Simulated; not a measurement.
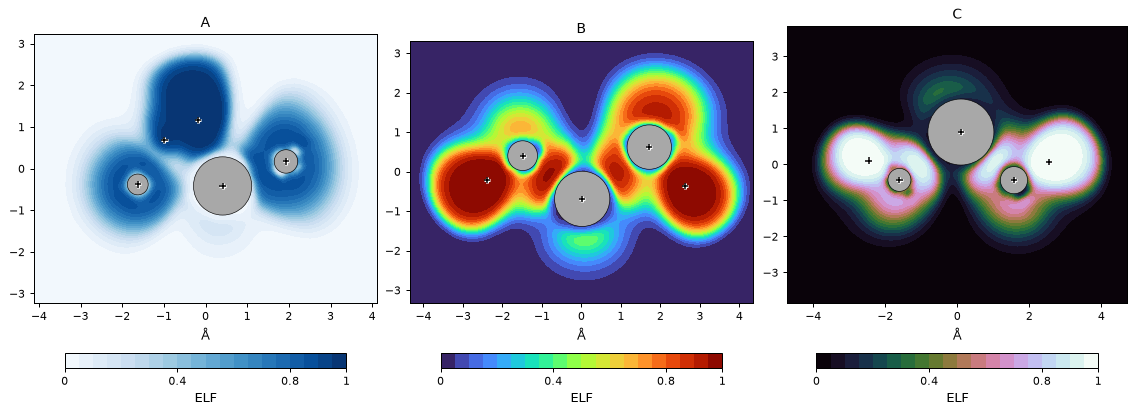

The ELF of 3 systems, each on a plane through atoms (crosses mark nuclei in the plane; grey discs cover the cores).

Method: RKS PBE0-D4/def2-TZVPP.

System 1: H₄O₃Si···F···H, the plane of atoms O3, Si1 and H7. A transition-state structure; geometry: PBE0-D4/def2-TZVP.

```yaml
atoms:
  - { symbol: Si, position_ang: [-0.1915, -0.1326, 0.1697] }
  - { symbol: F, position_ang: [1.3404, 1.0640, -0.4391] }
  - { symbol: O, position_ang: [-1.0300, -1.5121, 0.4041] }
  - { symbol: O, position_ang: [-1.1301, 0.6964, -0.8658] }
  - { symbol: O, position_ang: [0.1773, 0.2951, 1.6838] }
  - { symbol: H, position_ang: [1.3957, -0.1657, -0.6378] }
  - { symbol: H, position_ang: [1.0337, -1.0261, -0.5752] }
  - { symbol: H, position_ang: [-1.7082, -1.6957, -0.2478] }
  - { symbol: H, position_ang: [-0.7192, 1.4820, -1.2337] }
  - { symbol: H, position_ang: [0.8318, 0.9945, 1.7419] }
```

System 2: CH₆SSi···CH₄, the plane of atoms Si1, S7 and H14. The product side of a reaction path; geometry: PBE0-D4/def2-TZVP.

```yaml
atoms:
  - { symbol: Si, position_ang: [-1.4395, 0.6064, -0.3296] }
  - { symbol: C, position_ang: [1.6817, -1.7248, 0.7038] }
  - { symbol: H, position_ang: [-1.3812, -0.8746, -0.4468] }
  - { symbol: H, position_ang: [-2.7763, 1.0514, -0.8068] }
  - { symbol: C, position_ang: [-0.0760, 1.4187, -1.3047] }
  - { symbol: H, position_ang: [1.1403, -0.9700, 1.2740] }
  - { symbol: S, position_ang: [-1.1555, 1.1942, 1.7140] }
  - { symbol: H, position_ang: [2.5784, -2.0201, 1.2481] }
  - { symbol: H, position_ang: [1.9666, -1.3199, -0.2675] }
  - { symbol: H, position_ang: [1.0422, -2.5948, 0.5568] }
  - { symbol: H, position_ang: [-0.1578, 1.1527, -2.3613] }
  - { symbol: H, position_ang: [0.9025, 1.0953, -0.9444] }
  - { symbol: H, position_ang: [-0.1341, 2.5060, -1.2206] }
  - { symbol: H, position_ang: [-2.1910, 0.4796, 2.1849] }
```

System 3: CH₈GaN, the plane of atoms N2, Ga1 and C6. The product side of a reaction path; geometry: PBE0-D4/def2-TZVP.

```xyz
11

Ga   -0.4897   -0.4316   -0.7181
N     1.0511    1.0792   -0.5686
H     0.3244   -1.4711   -1.5985
H    -1.5773    0.4549   -1.4594
H     1.8783    0.7117   -0.1129
C    -0.7585   -0.8367    1.2103
H     0.7255    1.8797   -0.0391
H     1.3151    1.3982   -1.4935
H     0.1520   -1.2192    1.6801
H    -1.5271   -1.6055    1.3285
H    -1.0937    0.0402    1.7712
```

Question: Match each panel to its system.

Answer: Panel A is system 1, H₄O₃Si···F···H: the plane holds Si, F, O and H. H6···H7 (0.94 Å): the ELF is about 1 at the midpoint. Panel B is system 2, CH₆SSi···CH₄: the plane holds Si, C, S and H. C–Si (1.86 Å): the ELF peaks at about 0.95 between the atoms, as expected for a covalent bond. Panel C is system 3, CH₈GaN: the plane holds Ga, N, C and H. C–Ga (1.99 Å): the ELF peaks at about 0.95 in the valence shell of C, 0.7 Å from its nucleus, and is about 0.55 at the midpoint.

Run times: 3 timed runs behind this (PBE0-D4/def2-TZVPP; inputs of 10 to 14 atoms) took 1.6 to 2 s of wall time each, on 4 to 8 threads of Arm Neoverse V2. Launch command of the longest: `dft run in.yaml --threads 4 --pin off --events-out ev --progress --plain --max-ram 9574MiB`. The hosts were shared, so the times are rough. The program was a development build.
